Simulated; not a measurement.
# Layer-resolved density of states of Y/Mo(110)

The density of states of Y/Mo(110), projected onto the atoms of each layer (PBE, 6 × 6 k-points in the plane). Symbols along the top name the layers, the dashed line is the Fermi level. The brightest or darkest 1 % of values share one colour.

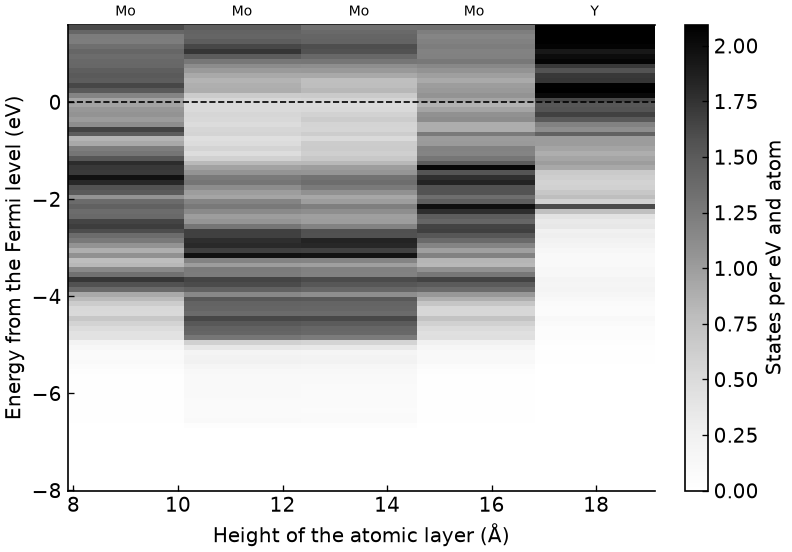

Within 1 eV of the Fermi level the Y layer at 18.0 Å (one atom a cell, where full layers have four) has the most states, 1.58 per eV and atom, and the Mo layers at 11.2 and 13.5 Å the fewest, 0.75. There is one Y atom to 28.1 Å² of surface. Y sits on the upper face alone, in hollows; whether it would rather sit elsewhere isn't told here. The lower face is bare. Only some of the empty bands were computed, so the map stops below the last of them and may lack states near its top.

The run (relaxation of atoms and DOS, PBE, YMo16, 17 atoms, k-mesh 6×6×1, cutoff 420 eV) took 6.2 min on 4 threads of Arm Neoverse V2, shared host.
